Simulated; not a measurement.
Al4Sb3N: geometry relaxation (part 1 of 2)

Al4Sb3N (8 atoms in the cell), computed with DFT, PBE, plane waves, PAW, no spin polarisation.

The structure was built on a prototype by a generator; it need not be a known phase.

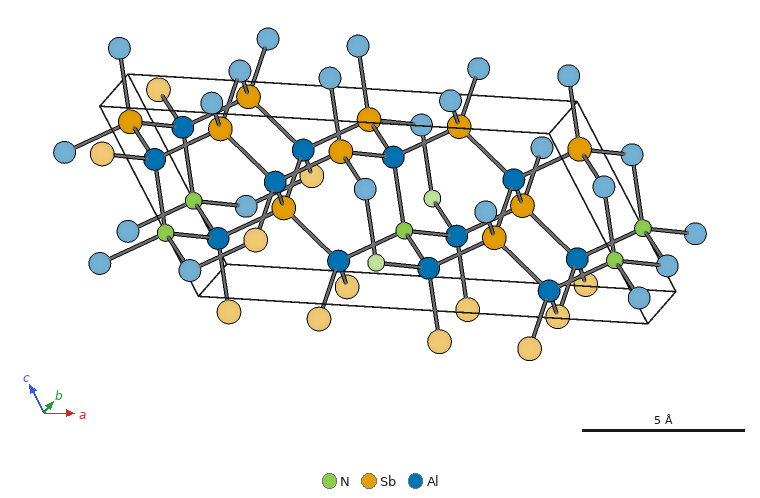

The structure as given in the input (ball-and-stick view of the cell 2 times as large as that of the calculation, set on its symmetry axes, seen at an oblique angle; neighbours outside the cell are drawn fainter). An atom can appear more than once, as a periodic image. Near neighbours in the periodic cell (some may lie outside the picture): N has 4 Al at 2.37 Å; Sb has 4 Al at 2.37 Å; Al has 1 N at 2.37 Å and 3 Sb at 2.37 Å; Al has 4 Sb at 2.37 Å; Al has 2 N at 2.37 Å and 2 Sb at 2.37 Å.

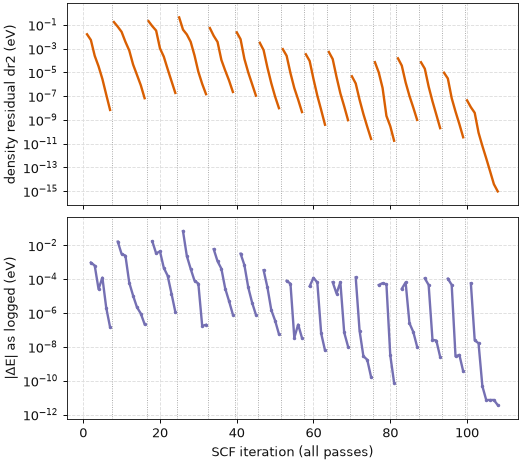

Convergence of the self-consistent field: density residual dr2 and size of the energy change against the SCF iteration. The dotted lines part the SCF passes of the relaxation: geometry steps, rejected trials and re-solves on a re-selected basis. The 16 passes take 6 to 9 iterations each, 108 in all.

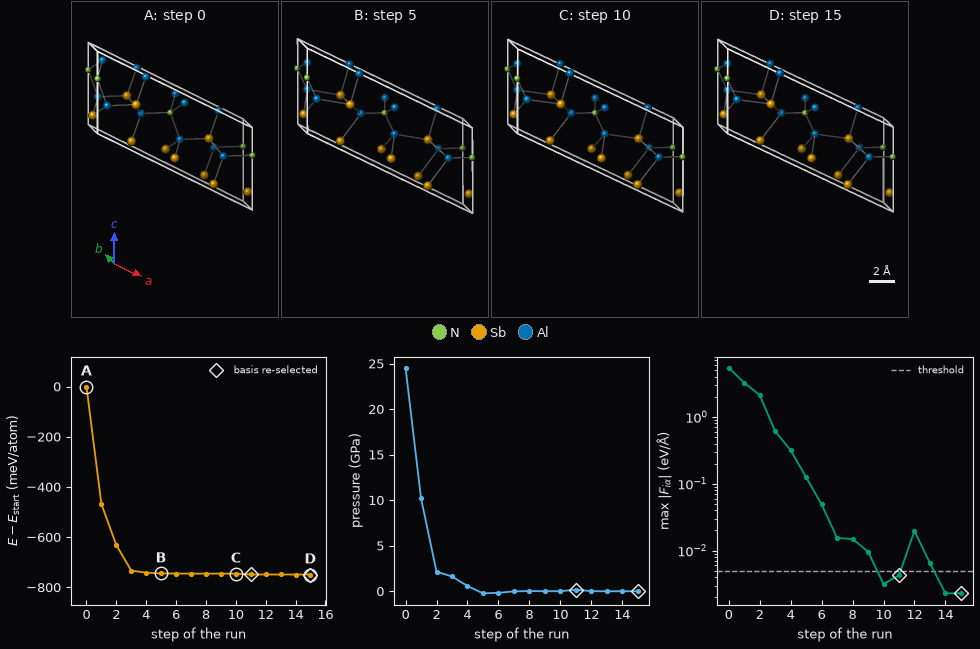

Frames of the relaxation (ball-and-stick view of the cell 2 times as large as that of the calculation, set on its symmetry axes, seen slightly off an axis) above the curves, on which the letters mark them (the first geometry is step 0 here and step 1 in the log).

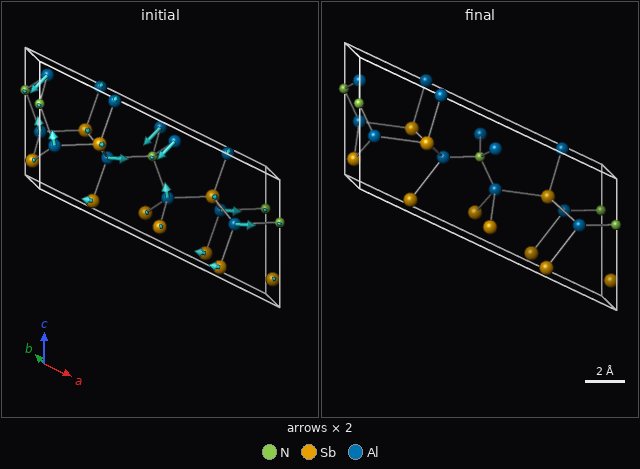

Before (left) and after (right) the relaxation, at one scale (ball-and-stick view of the cell 2 times as large as that of the calculation, set on its symmetry axes, seen slightly off an axis). The teal arrows give the displacements (without the part carried along by the change of the cell), magnified 2 times. The energy falls by 749 meV per atom in 13 geometry steps. Largest force component: 5.4 eV/Å at the start, 0.0023 eV/Å at the end. The pressure goes from 24.54 to 0.00 GPa. 1 further SCF at an unchanged geometry re-selected the plane-wave basis for the new cell. The largest move relative to the cell is that of Al8, 0.66 Å. Largest moves by element: Al 0.66 Å, Sb 0.32 Å, N 0.12 Å. Cell: a 14.296 → 15.162 Å (+6.1 %), b 3.867 → 4.074 Å (+5.3 %), c 6.698 → 6.906 Å (+3.1 %), β 117.9° → 116.9°. Volume +16.3 %. Among the contacts that change: N1–Al3 2.368 → 1.925 Å, Sb2–Al4 2.368 → 2.809 Å, N1–Al4 2.368 → 1.933 Å, Al3–Sb6 2.368 → 2.775 Å. Among the angles that change: Al3–Sb6–Al8 109.5° → 140.0°, Sb5–Al8–Sb6 109.5° → 84.1°, N1–Al8–N1 109.5° → 132.5°. The space group stays Cm (No. 8). The energy change given includes the shifts at the re-selections in mid-walk, which come without any move. A last SCF at the same geometry on a re-selected plane-wave basis shifts the energy by next to nothing (0.0 meV per atom). (Atoms are counted from 1 in the order of the input.)

These pictures come from the run below.

## Input file
```yaml
crystal:
  lattice:
    - [7.1481180054, -1.9335659657, 0.0]
    - [7.1481180054, 1.9335659657, 0.0]
    - [-3.1381776358, 0.0, 5.9174292773]
  atoms:
    - { symbol: "N", position: [0.0, 0.0, 0.6666666667] }
    - { symbol: Sb, position: [0.75, 0.75, 0.0833333333] }
    - { symbol: Al, position: [0.1875, 0.1875, 0.8541666667] }
    - { symbol: Al, position: [0.9375, 0.9375, 0.2708333333] }
    - { symbol: Sb, position: [0.5, 0.5, 0.1666666667] }
    - { symbol: Sb, position: [0.25, 0.25, 0.5833333333] }
    - { symbol: Al, position: [0.6875, 0.6875, 0.3541666667] }
    - { symbol: Al, position: [0.4375, 0.4375, 0.7708333333] }
kpoints:
  mp_grid: { grid: [6, 6, 4] }
hamiltonian:
  xc: pbe
scf:
  occupations: { method: fermi_dirac, width: 0.02 }
relax:
  f_tol: 0.005
  cell: {}
```

Command:
```bash
dft run input.yaml --threads 4 --pin off --max-ram 6451MiB --backend cpu --events-out ev --progress --plain --runs-dir out
```

## The program's output
```
Engine: dft, aarch64-unknown-linux-gnu
Pseudopotentials: kind: paw
Pseudopotential: N, paw, valence charge 5, recommended cutoff 420 eV (normal), N.paw
Pseudopotential: Sb, paw, valence charge 15, recommended cutoff 420 eV (normal), Sb.paw
Pseudopotential: Al, paw, valence charge 3, recommended cutoff 420 eV (normal), Al.paw
Functional definition: PBE
  parameter kappa = 0.804
  parameter beta = 0.06672455060314922
  exchange = pbe_x(kappa = kappa, mu = beta*pi^2/3)
  correlation = pbe_c(beta = beta)
Crystal: 8 atoms, lattice volume = 163.574 Å³
Basis set: ecut = 420 eV, 3241 PW (Γ), exchange–correlation on 100×100×90 points (8 copies of the dense FFT grid, shifted against one another)
Bands: 39, of which v1, the nominal top of the filled ones, is band 31 counted from 1 (30 counted from 0)
Symmetry: 2 space group operations
Space group: Cm (ITA 8), of the structure as read, at distance tolerance 5.5e-5 Å
k-points: 47 of 144 (time reversal used)
Non-local potential: N, projectors of the file, l = 0: 2, l = 1: 2, l = 2: 1
Non-local potential: Sb, projectors of the file, l = 0: 2, l = 1: 2, l = 2: 2, l = 3: 2
Non-local potential: Al, projectors of the file, l = 0: 2, l = 1: 2, l = 2: 1
PAW form: soft (Blöchl's): semilocal exchange-correlation on the pseudo side does not see the compensation charge
PAW one-centre angular grid: N, 110 points (default); XC on 64 Gauss nodes
PAW one-centre angular grid: Sb, 590 points (default); XC on 64 Gauss nodes
PAW one-centre angular grid: Al, 110 points (default); XC on 64 Gauss nodes
Initial density: superposition of atomic densities (neutral atoms: chi_scale 0, normalization atom), corrected by the library's trained network
Initial wavefunctions: pseudopotential atomic-orbital guess
Functional: x = pbe(κ = 0.804, μ = 0.2195149727645171), c = pbe(β = 0.06672455060314922)
SCF iter   1: F=—  HF=-21982.206201 eV  |F-HF|=—  |Δ(HF+E_count)|=         —  Δρ=1.88e-3  dr2=1.63e-2  ethr=1.77e-3  ⟨swp⟩=8.1  Hψ=8952  notcnv=0  defer=6
preconditioner: auto → Resta (q_TF=auto, 2.321 Å⁻¹)  ε∞=4.7  [insulator: Δε(μ)=0.382 eV  Ē_g=8.550 eV  σ=0.020 eV  W_gap=1.00  n_scr=38 (ndim 8)  ℏωp=16.4 eV  f_vac=0.001  D(μ)=0.00/eV (n_scr^D=0)  ε∞_Penn≈4.7]
SCF iter   2: F=—  HF=-21982.205230 eV  |F-HF|=—  |Δ(HF+E_count)|=   9.70e-4  Δρ=9.80e-4  dr2=5.36e-3  ethr=2.63e-5  ⟨swp⟩=2.4  Hψ=3364  notcnv=0  defer=116
SCF iter   3: F=—  HF=-21982.204590 eV  |F-HF|=—  |Δ(HF+E_count)|=   6.41e-4  Δρ=2.95e-4  dr2=2.52e-4  ethr=8.65e-6  ⟨swp⟩=2.0  Hψ=2504  notcnv=0  defer=116
SCF iter   4: F=—  HF=-21982.204564 eV  |F-HF|=—  |Δ(HF+E_count)|=   2.63e-5  Δρ=9.89e-5  dr2=3.28e-5  ethr=4.06e-7  ⟨swp⟩=2.0  Hψ=3174  notcnv=0  defer=116
SCF iter   5: F=—  HF=-21982.204439 eV  |F-HF|=—  |Δ(HF+E_count)|=   1.25e-4  Δρ=3.10e-5  dr2=2.80e-6  ethr=5.28e-8  ⟨swp⟩=2.0  Hψ=2246  notcnv=0  defer=116
SCF iter   6: F=—  HF=-21982.204441 eV  |F-HF|=—  |Δ(HF+E_count)|=   2.06e-6  Δρ=7.41e-6  dr2=1.35e-7  ethr=4.52e-9  ⟨swp⟩=2.0  Hψ=2470  notcnv=0  defer=116
SCF iter   7: F=-21982.204441 eV  HF=-21982.204441 eV  |F-HF|=6.90e-9  |Δ(HF+E_count)|=   1.48e-7  Δρ=1.64e-6  dr2=6.97e-9  ethr=1.61e-10  ⟨swp⟩=4.4  Hψ=5707  notcnv=0
SCF 1 converged in 7 iterations: F = -21982.204441 eV  dr2 = 6.97e-9
  greatest PAW one-centre occupation: 0.996 electrons in one spin orbital (limit 2), on the Sb atom at site 5 (counted from 0), in its partial waves of l = 2
relax step   1: F+E_penalty+E_count = -21982.20444121 eV  Δ(F+E_penalty+E_count) = +0.000e0 eV  max|allowed force component| = 5.438e0 eV/Å  Δτ_max = 0.0000 Å  P = +24.540 GPa  Ω = 163.574 Å³  (7 SCF iters, dr2 threshold 1.00e-7 eV, accepted)
Crystal: 8 atoms, lattice volume = 176.885 Å³
Basis set: ecut = 420 eV, 3497 PW (Γ), exchange–correlation on 100×100×90 points (8 copies of the dense FFT grid, shifted against one another)
Initial density: handed on by an earlier stage of this run
Initial wavefunctions: those handed on with the density
iter 1 solved again at ethr=2.85e-4 eV; its pass at ethr=3.10e-3 eV (dr2=1.77e-1 eV) is discarded
SCF iter   1: F=—  HF=-21985.969932 eV  |F-HF|=—  |Δ(HF+E_count)|=         —  Δρ=8.58e-3  dr2=1.75e-1  ethr=2.85e-4  ⟨swp⟩=2.1  Hψ=10467  notcnv=0
preconditioner: auto → Kerker (q_TF=auto, 2.291 Å⁻¹)  [metal: Δε(μ)=0.041 eV  Ē_g=8.252 eV  σ=0.020 eV  W_gap=0.47  n_scr=38 (ndim 8)  ℏωp=15.8 eV  f_vac=0.010  D(μ)=0.45/eV (n_scr^D=0)]
SCF iter   2: F=—  HF=-21985.953107 eV  |F-HF|=—  |Δ(HF+E_count)|=   1.68e-2  Δρ=4.89e-3  dr2=7.11e-2  ethr=2.83e-4  ⟨swp⟩=2.1  Hψ=2453  notcnv=0
SCF iter   3: F=—  HF=-21985.949985 eV  |F-HF|=—  |Δ(HF+E_count)|=   3.12e-3  Δρ=3.39e-3  dr2=2.62e-2  ethr=1.15e-4  ⟨swp⟩=2.7  Hψ=2683  notcnv=0
SCF iter   4: F=—  HF=-21985.947499 eV  |F-HF|=—  |Δ(HF+E_count)|=   2.49e-3  Δρ=7.24e-4  dr2=3.78e-3  ethr=4.23e-5  ⟨swp⟩=2.8  Hψ=3101  notcnv=0  defer=19
SCF iter   5: F=—  HF=-21985.947562 eV  |F-HF|=—  |Δ(HF+E_count)|=   6.26e-5  Δρ=2.84e-4  dr2=7.03e-4  ethr=6.10e-6  ⟨swp⟩=2.0  Hψ=2549  notcnv=0  defer=23
SCF iter   6: F=—  HF=-21985.947551 eV  |F-HF|=—  |Δ(HF+E_count)|=   1.07e-5  Δρ=1.03e-4  dr2=4.61e-5  ethr=1.13e-6  ⟨swp⟩=2.0  Hψ=2382  notcnv=0  defer=23
SCF iter   7: F=—  HF=-21985.947549 eV  |F-HF|=—  |Δ(HF+E_count)|=   2.24e-6  Δρ=3.66e-5  dr2=6.31e-6  ethr=7.44e-8  ⟨swp⟩=2.3  Hψ=3265  notcnv=0  defer=23
SCF iter   8: F=—  HF=-21985.947550 eV  |F-HF|=—  |Δ(HF+E_count)|=   9.40e-7  Δρ=1.27e-5  dr2=8.45e-7  ethr=1.02e-8  ⟨swp⟩=2.0  Hψ=2325  notcnv=0  defer=23
SCF iter   9: F=-21985.947550 eV  HF=-21985.947550 eV  |F-HF|=1.36e-8  |Δ(HF+E_count)|=   2.21e-7  Δρ=4.02e-6  dr2=6.75e-8  ethr=1.29e-9  ⟨swp⟩=4.1  Hψ=5669  notcnv=0
SCF 2 converged in 9 iterations: F = -21985.947550 eV  dr2 = 6.75e-8
[... from here on the iterations of each SCF are left out, up to the last one ...]
relax step   2: F+E_penalty+E_count = -21985.94754981 eV  Δ(F+E_penalty+E_count) = -3.743e0 eV  max|allowed force component| = 3.257e0 eV/Å  Δτ_max = 0.1949 Å  P = +10.199 GPa  Ω = 176.885 Å³  energy of the carried Pulay correction = -7.879e-3 eV  (9 SCF iters, dr2 threshold 8.00e-7 eV, accepted)
Crystal: 8 atoms, lattice volume = 188.419 Å³
Basis set: ecut = 420 eV, 3695 PW (Γ), exchange–correlation on 100×100×90 points (8 copies of the dense FFT grid, shifted against one another)
preconditioner: auto → Kerker (q_TF=auto, 2.267 Å⁻¹)  [metal: Δε(μ)=0.008 eV  Ē_g=7.931 eV  σ=0.020 eV  W_gap=0.10  n_scr=38 (ndim 8)  ℏωp=15.3 eV  f_vac=0.008  D(μ)=2.34/eV (n_scr^D=6)]
SCF 3 converged in 8 iterations: F = -21987.257924 eV  dr2 = 1.88e-7
relax step   3: F+E_penalty+E_count = -21987.25792372 eV  Δ(F+E_penalty+E_count) = -1.310e0 eV  max|allowed force component| = 2.128e0 eV/Å  Δτ_max = 0.1858 Å  P = +2.151 GPa  Ω = 188.419 Å³  energy of the carried Pulay correction = -1.423e-2 eV  (8 SCF iters, dr2 threshold 8.00e-7 eV, accepted)
Crystal: 8 atoms, lattice volume = 185.724 Å³
Basis set: ecut = 420 eV, 3627 PW (Γ), exchange–correlation on 100×100×90 points (8 copies of the dense FFT grid, shifted against one another)
preconditioner: auto → Kerker (q_TF=auto, 2.272 Å⁻¹)  [metal: Δε(μ)=0.036 eV  Ē_g=8.029 eV  σ=0.020 eV  W_gap=0.41  n_scr=38 (ndim 8)  ℏωp=15.4 eV  f_vac=0.004  D(μ)=2.03/eV (n_scr^D=6)]
SCF 4 converged in 8 iterations: F = -21988.071487 eV  dr2 = 1.48e-7
relax step   4: F+E_penalty+E_count = -21988.07148748 eV  Δ(F+E_penalty+E_count) = -8.136e-1 eV  max|allowed force component| = 6.093e-1 eV/Å  Δτ_max = 0.1949 Å  P = +1.624 GPa  Ω = 185.724 Å³  energy of the carried Pulay correction = -1.278e-2 eV  (8 SCF iters, dr2 threshold 8.00e-7 eV, accepted)
Crystal: 8 atoms, lattice volume = 188.479 Å³
Basis set: ecut = 420 eV, 3675 PW (Γ), exchange–correlation on 100×100×90 points (8 copies of the dense FFT grid, shifted against one another)
preconditioner: auto → Kerker (q_TF=auto, 2.267 Å⁻¹)  [metal: Δε(μ)=0.019 eV  Ē_g=7.923 eV  σ=0.020 eV  W_gap=0.23  n_scr=38 (ndim 8)  ℏωp=15.3 eV  f_vac=0.005  D(μ)=2.77/eV (n_scr^D=10)]
SCF 5 converged in 7 iterations: F = -21988.137549 eV  dr2 = 2.27e-7
relax step   5: F+E_penalty+E_count = -21988.13754899 eV  Δ(F+E_penalty+E_count) = -6.606e-2 eV  max|allowed force component| = 3.176e-1 eV/Å  Δτ_max = 0.0920 Å  P = +0.582 GPa  Ω = 188.479 Å³  energy of the carried Pulay correction = -1.426e-2 eV  (7 SCF iters, dr2 threshold 8.00e-7 eV, accepted)
Crystal: 8 atoms, lattice volume = 190.335 Å³
Basis set: ecut = 420 eV, 3723 PW (Γ), exchange–correlation on 100×100×90 points (8 copies of the dense FFT grid, shifted against one another)
preconditioner: auto → Resta (q_TF=auto, 2.263 Å⁻¹)  ε∞=4.7  [insulator: Δε(μ)=0.054 eV  Ē_g=7.865 eV  σ=0.020 eV  W_gap=0.58  n_scr=38 (ndim 8)  ℏωp=15.2 eV  f_vac=0.005  D(μ)=1.04/eV (n_scr^D=2)  ε∞_Penn≈4.7]
SCF 6 converged in 6 iterations: F = -21988.160800 eV  dr2 = 1.11e-7
relax step   6: F+E_penalty+E_count = -21988.16080047 eV  Δ(F+E_penalty+E_count) = -2.325e-2 eV  max|allowed force component| = 1.250e-1 eV/Å  Δτ_max = 0.0564 Å  P = -0.224 GPa  Ω = 190.335 Å³  energy of the carried Pulay correction = -1.524e-2 eV  (6 SCF iters, dr2 threshold 8.00e-7 eV, accepted)
Crystal: 8 atoms, lattice volume = 190.360 Å³
Basis set: ecut = 420 eV, 3709 PW (Γ), exchange–correlation on 100×100×90 points (8 copies of the dense FFT grid, shifted against one another)
preconditioner: auto → Resta (q_TF=auto, 2.263 Å⁻¹)  ε∞=4.7  [insulator: Δε(μ)=0.117 eV  Ē_g=7.874 eV  σ=0.020 eV  W_gap=0.90  n_scr=38 (ndim 8)  ℏωp=15.2 eV  f_vac=0.005  D(μ)=0.40/eV (n_scr^D=0)  ε∞_Penn≈4.7]
SCF 7 converged in 6 iterations: F = -21988.165152 eV  dr2 = 9.78e-9
relax step   7: F+E_penalty+E_count = -21988.16515237 eV  Δ(F+E_penalty+E_count) = -4.352e-3 eV  max|allowed force component| = 4.917e-2 eV/Å  Δτ_max = 0.0258 Å  P = -0.171 GPa  Ω = 190.360 Å³  energy of the carried Pulay correction = -1.525e-2 eV  (6 SCF iters, dr2 threshold 8.00e-7 eV, accepted)
Crystal: 8 atoms, lattice volume = 189.799 Å³
Basis set: ecut = 420 eV, 3699 PW (Γ), exchange–correlation on 100×100×90 points (8 copies of the dense FFT grid, shifted against one another)
preconditioner: auto → Resta (q_TF=auto, 2.264 Å⁻¹)  ε∞=4.7  [insulator: Δε(μ)=0.113 eV  Ē_g=7.884 eV  σ=0.020 eV  W_gap=0.89  n_scr=38 (ndim 8)  ℏωp=15.2 eV  f_vac=0.005  D(μ)=0.41/eV (n_scr^D=0)  ε∞_Penn≈4.7]
SCF 8 converged in 6 iterations: F = -21988.166940 eV  dr2 = 4.60e-9
relax step   8: F+E_penalty+E_count = -21988.16693951 eV  Δ(F+E_penalty+E_count) = -1.787e-3 eV  max|allowed force component| = 1.540e-2 eV/Å  Δτ_max = 0.0191 Å  P = -0.012 GPa  Ω = 189.799 Å³  energy of the carried Pulay correction = -1.496e-2 eV  (6 SCF iters, dr2 threshold 3.10e-7 eV, accepted)
Crystal: 8 atoms, lattice volume = 189.647 Å³
Basis set: ecut = 420 eV, 3691 PW (Γ), exchange–correlation on 100×100×90 points (8 copies of the dense FFT grid, shifted against one another)
preconditioner: auto → Resta (q_TF=auto, 2.264 Å⁻¹)  ε∞=4.7  [insulator: Δε(μ)=0.114 eV  Ē_g=7.886 eV  σ=0.020 eV  W_gap=0.89  n_scr=38 (ndim 8)  ℏωp=15.3 eV  f_vac=0.005  D(μ)=0.39/eV (n_scr^D=0)  ε∞_Penn≈4.7]
SCF 9 converged in 6 iterations: F = -21988.167263 eV  dr2 = 3.94e-10
relax step   9: F+E_penalty+E_count = -21988.16726318 eV  Δ(F+E_penalty+E_count) = -3.237e-4 eV  max|allowed force component| = 1.491e-2 eV/Å  Δτ_max = 0.0087 Å  P = +0.021 GPa  Ω = 189.647 Å³  energy of the carried Pulay correction = -1.488e-2 eV  (6 SCF iters, dr2 threshold 1.48e-8 eV, accepted)
Crystal: 8 atoms, lattice volume = 189.589 Å³
preconditioner: auto → Resta (q_TF=auto, 2.265 Å⁻¹)  ε∞=4.7  [insulator: Δε(μ)=0.105 eV  Ē_g=7.884 eV  σ=0.020 eV  W_gap=0.86  n_scr=38 (ndim 8)  ℏωp=15.3 eV  f_vac=0.004  D(μ)=0.39/eV (n_scr^D=0)  ε∞_Penn≈4.7]
SCF 10 converged in 6 iterations: F = -21988.167424 eV  dr2 = 9.54e-10
relax step  10: F+E_penalty+E_count = -21988.16742443 eV  Δ(F+E_penalty+E_count) = -1.612e-4 eV  max|allowed force component| = 9.654e-3 eV/Å  Δτ_max = 0.0087 Å  P = +0.005 GPa  Ω = 189.589 Å³  energy of the carried Pulay correction = -1.485e-2 eV  (6 SCF iters, dr2 threshold 1.39e-8 eV, accepted)
Crystal: 8 atoms, lattice volume = 189.587 Å³
preconditioner: auto → Resta (q_TF=auto, 2.265 Å⁻¹)  ε∞=4.7  [insulator: Δε(μ)=0.103 eV  Ē_g=7.885 eV  σ=0.020 eV  W_gap=0.86  n_scr=38 (ndim 8)  ℏωp=15.3 eV  f_vac=0.004  D(μ)=0.40/eV (n_scr^D=0)  ε∞_Penn≈4.7]
SCF 11 converged in 6 iterations: F = -21988.167441 eV  dr2 = 2.53e-11
relax step  11: F+E_penalty+E_count = -21988.16744072 eV  Δ(F+E_penalty+E_count) = -1.629e-5 eV  max|allowed force component| = 3.173e-3 eV/Å  Δτ_max = 0.0011 Å  P = +0.004 GPa  Ω = 189.587 Å³  energy of the carried Pulay correction = -1.485e-2 eV  (6 SCF iters, dr2 threshold 5.83e-9 eV, accepted)
Basis set: ecut = 420 eV, 3691 PW (Γ), exchange–correlation on 108×108×96 points (8 copies of the dense FFT grid, shifted against one another)
Initial wavefunctions: pseudopotential atomic-orbital guess (no wavefunctions were taken with the density)
SCF 12 converged in 6 iterations: F = -21988.194945 eV  dr2 = 1.77e-11
relax step  12: F+E_penalty+E_count = -21988.19494488 eV  Δ(F+E_penalty+E_count) = -2.750e-2 eV  max|allowed force component| = 4.248e-3 eV/Å  Δτ_max = 0.0000 Å  P = +0.180 GPa  Ω = 189.587 Å³  stress off target by 2.40e-1 GPa  SCF on the basis re-selected at this cell (its energy is not comparable with the rows above)  (6 SCF iters)
basis re-selected at this cell: Δ(F+E_penalty+E_count) = -2.750e-2 eV, ΔP = +0.176 GPa vs the last step (what re-selecting the basis moved, of the pressure what is left beyond the Pulay correction that the steps carried, after the strain that the cell walked since its last selection, with what the two solves' SCF thresholds leave and, on support functions, any second-order correction that the steps lacked; it is no measure of the basis error at this ecutwfc). The dense FFT grid was sized anew with the basis: this SCF ran on 54×54×48 points, the steps before it on 50×50×45, so part of this shift can come from that change (see relax.cell in the input reference). This SCF's stress stands 2.40e-1 GPa from its target on what of the cell is left free (relax.cell.stress_tol is 5.00e-2 GPa) and its largest allowed force component is 4.25e-3 eV/Å (relax.f_tol is 5.00e-3 eV/Å): not within both, so this SCF does not close the relaxation
```

Cost: the PBE relaxation behind this (8 atoms in its input) took 1.7 min of wall time on 4 threads of Arm Neoverse V2, with a peak memory of 0.68 GiB. The host was shared, and the program was a development build.
